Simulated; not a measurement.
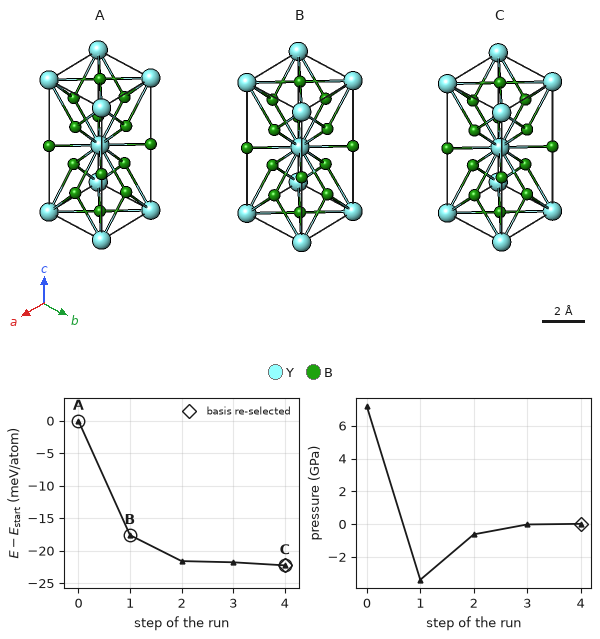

Frames of a relaxation of a crystal of YB$_{3}$ (built on the TiAl3 (D0_22)_139 type) (coarse preliminary run), marked on the history of the run. The picture is a ball-and-stick view of the conventional cell (2 times the calculation's cell), seen from a free direction. Lengths and directions refer to the drawn axes.

Case: TiAl3 (D0_22) type (I4/mmm, No. 139).

Level of theory: DFT PBE, scalar-relativistic, plane waves, PAW. Set-up: plane-wave cutoff 420 eV; k-point mesh 8 × 8 × 8; occupations gaussian; smearing width 0.1 eV; no spin polarisation; cell and atoms relaxed; force threshold 0.04 eV/Å; at most 70 steps.

**What happens along the run?**

Over 3 accepted moves (4 points after the start) the energy falls by 22.2 meV per atom. All forces vanish by symmetry, so only the cell relaxes. Pressure: 7.18 GPa at the start and 0.02 GPa at the end. The SCF was repeated once at an unchanged geometry on a basis and grid sized afresh for the cell, which shifted the energy by 0.5 meV per atom at most. The atoms keep their places relative to the cell (all moves are under 0.005 Å). Cell: a = b 3.462 → 3.576 Å (+3.3 %), c 7.733 → 7.569 Å (−2.1 %). Volume +4.4 %. Near-neighbour distances that change, for instance: Y–Y 3.462 → 3.576 Å, B–Y 2.448 → 2.528 Å, B–Y 2.595 → 2.603 Å. Bond angles that change, for instance: Y–B–Y 83.7° → 86.7°. The space group stays I4/mmm (No. 139). From step 0 to 1: volume +7.6 %, energy −17.6 meV per atom. From step 1 to 4: volume −2.9 %, energy −4.6 meV per atom.

| step | E − E(0), meV/atom | pressure, GPa | volume, Å³/atom | note |
| --- | --- | --- | --- | --- |
| 0 | 0.00 | 7.18 | 11.583 |  |
| 1 | -17.59 | -3.39 | 12.462 |  |
| 2 | -21.58 | -0.62 | 12.164 |  |
| 3 | -21.77 | -0.02 | 12.097 |  |
| 4 | -22.24 | 0.02 | 12.097 | same geometry, new basis |

Cost: the PBE cell relaxation behind this (4 atoms in its input) took 6.9 s (wall time) on one thread of Intel Xeon 6975P-C (Granite Rapids), with a peak memory of 0.41 GiB. The command was `dft run input.yaml --threads 1 --pin off --max-ram 2560MiB --backend cpu --events-out ev --progress --plain --runs-dir out`. The host was shared, so the time is rough. The program was a development build.
